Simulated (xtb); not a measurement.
# CH8FNSi2 (SMILES C[SiH2][SiH](N)F) at GFN2-xTB

Wanted: a geometry optimisation of CH8FNSi2. 

The results are computed with xtb 6.7.1.

7 further runs of the same task are left out: 7 set aside as unsound or not needed.

### Step 1. The molecule

The species is CH8FNSi2 (13 atoms), meant as a singlet with charge 0. As SMILES, `C[SiH2][SiH](N)F`. Geometry: relaxed at GFN2-xTB. This is one conformer, not always the lowest. The run starts from this shape.

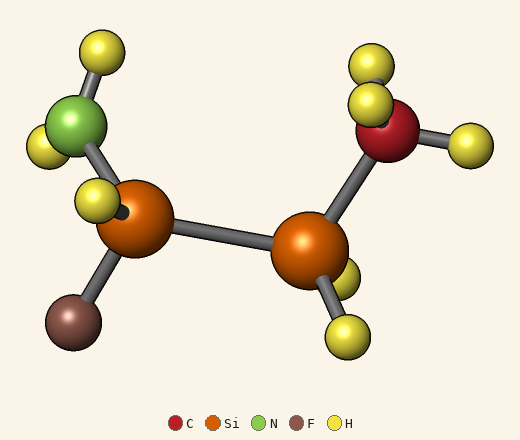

Viewed from a chosen angle; carbon red, silicon orange, nitrogen green, fluorine brown, hydrogen yellow.

### Step 2. A geometry optimisation at GFN2-xTB

xcontrol

```
$chrg 0
$spin 0
$end
```

start.xyz

```xyz
13

C     -1.118480     1.063310     1.359610
Si    -0.214090     1.186630    -0.309960
Si     1.194070    -0.624470    -0.575050
N      0.497650    -2.195800    -0.685310
F      1.883990    -0.478560    -2.031550
H     -1.720940     1.947350     1.543770
H     -0.418240     0.968380     2.185260
H     -1.783520     0.204330     1.394950
H      0.504960     2.470980    -0.334090
H     -1.255060     1.292590    -1.350790
H      2.334140    -0.753610     0.331800
H      0.179690    -2.528040    -1.580380
H     -0.084170    -2.553100     0.051730
```

On the command line:

```bash
$ xtb start.xyz --input xcontrol --gfn 2 --opt vtight | tee xtb.out
```

What it wrote:

```text
* xtb version 6.7.1
[...]
          :  # basis functions                  40          :
[...]
          :  # electrons                        32          :
[...]
          :  Hamiltonian                  GFN2-xTB          :
[...]
          :  net charge                          0          :
          :  unpaired electrons                  0          :
[...]
   *** convergence criteria satisfied after 13 iterations ***
[...]
   *** GEOMETRY OPTIMIZATION CONVERGED AFTER 86 ITERATIONS ***
[...]
   *** convergence criteria satisfied after 3 iterations ***
[...]
         ::                     SUMMARY                     ::
         :::::::::::::::::::::::::::::::::::::::::::::::::::::
         :: total energy             -17.397524281125 Eh    ::
         :: gradient norm              0.000024775245 Eh/a0 ::
         :: HOMO-LUMO gap              4.338057562364 eV    ::
         ::.................................................::
         :: SCC energy               -17.561177574426 Eh    ::
         :: -> isotropic ES            0.048417098991 Eh    ::
         :: -> anisotropic ES          0.002985509586 Eh    ::
         :: -> anisotropic XC          0.003983710440 Eh    ::
         :: -> dispersion             -0.007733630389 Eh    ::
         :: repulsion energy           0.163653293301 Eh    ::
         :: add. restraining           0.000000000000 Eh    ::
         :: total charge              -0.000000000000 e     ::
         :::::::::::::::::::::::::::::::::::::::::::::::::::::
[...]
        16        2.0000           -0.3592167              -9.7748 (HOMO)
        17                         -0.1997960              -5.4367 (LUMO)
[...]
     #   Z          covCN         q      C6AA      α(0)
     1   6 C        3.649    -0.209    25.013     7.185
     2  14 Si       3.649     0.382   100.490    19.220
     3  14 Si       3.388     0.480   108.530    20.572
     4   7 N        2.541    -0.412    30.732     8.233
     5   9 F        0.705    -0.314    12.489     4.173
     6   1 H        0.925     0.020     2.727     2.583
     7   1 H        0.925     0.018     2.762     2.599
     8   1 H        0.925     0.016     2.797     2.615
     9   1 H        0.916    -0.106     5.767     3.756
    10   1 H        0.915    -0.098     5.499     3.668
    11   1 H        0.918    -0.083     5.008     3.500
    12   1 H        0.861     0.162     1.320     1.800
    13   1 H        0.861     0.142     1.458     1.891
[...]
molecular dipole:
                 x           y           z       tot (Debye)
 q only:       -0.523      -0.147       0.350
   full:       -0.798      -0.270       0.583       2.604
molecular quadrupole (traceless):
[...]
          | TOTAL ENERGY              -17.397524281125 Eh   |
          | GRADIENT NORM               0.000024775245 Eh/α |
          | HOMO-LUMO GAP               4.338057562364 eV   |
           -------------------------------------------------
[...]
```

Standard error:

```text
normal termination of xtb
```

It took 0.56 s on 1 thread of Intel Xeon at 2.70GHz, shared host.

Steps, from the record of the run:

```tsv
step	energy from the first frame kept (eV)
0	0.0000
4	-0.0005
8	-0.0007
12	-0.0008
16	-0.0011
20	-0.0012
24	-0.0013
28	-0.0013
32	-0.0014
36	-0.0015
40	-0.0015
44	-0.0015
48	-0.0016
52	-0.0016
56	-0.0016
60	-0.0017
64	-0.0017
68	-0.0017
72	-0.0017
76	-0.0017
80	-0.0017
84	-0.0018
85	-0.0018
```

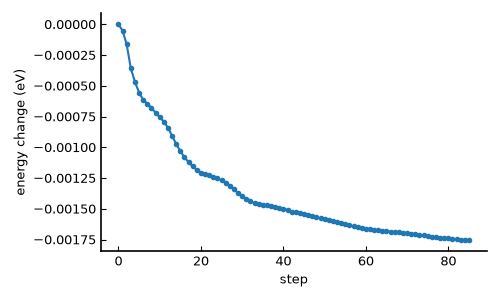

Energy along the run.

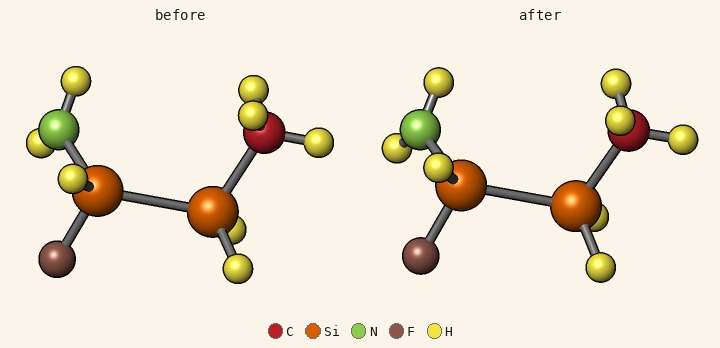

Before and after, at one scale.

After the run. Bond lengths: C1–Si2 1.902 Å, Si2–Si3 2.309 Å, Si3–N4 1.721 Å, Si3–F5 1.618 Å, C1–H6 1.086 Å, C1–H7 1.087 Å, C1–H8 1.087 Å, Si2–H9 1.472 Å, Si2–H10 1.476 Å, Si3–H11 1.463 Å, N4–H12 1.006 Å, N4–H13 1.004 Å. Some angles: C1–Si2–Si3 109.9°, Si2–Si3–N4 117.8°, Si2–Si3–F5 107.2°, N4–Si3–F5 101.3°, C1–Si2–H9 107.6°, C1–Si2–H10 106.8°, Si3–Si2–H9 112.9°, Si3–Si2–H10 113.7°, Si2–C1–H6 111.1°, Si2–C1–H7 111.5°.

### Step 3. Outcome

Level: GFN2-xTB.

| quantity | value |
| --- | --- |
| total energy at the end | -17.39752 Eh |
| dipole moment | 2.60 D |
| HOMO energy | -9.77 eV |
| LUMO energy | -5.44 eV |
| HOMO–LUMO gap | 4.34 eV |
| dispersion energy | -20.30 kJ/mol |
| mean polarisability (D4 model) | 81.8 bohr³ |

At the final geometry: Bond lengths: C1–Si2 1.902 Å, Si2–Si3 2.309 Å, Si3–N4 1.721 Å, Si3–F5 1.618 Å, C1–H6 1.086 Å, C1–H7 1.087 Å, C1–H8 1.087 Å, Si2–H9 1.472 Å, Si2–H10 1.476 Å, Si3–H11 1.463 Å, N4–H12 1.006 Å, N4–H13 1.004 Å. Some angles: C1–Si2–Si3 109.9°, Si2–Si3–N4 117.8°, Si2–Si3–F5 107.2°, N4–Si3–F5 101.3°, C1–Si2–H9 107.6°, C1–Si2–H10 106.8°, Si3–Si2–H9 112.9°, Si3–Si2–H10 113.7°, Si2–C1–H6 111.1°, Si2–C1–H7 111.5°. The optimisation took 86 steps and changed the energy by -0.002 eV.
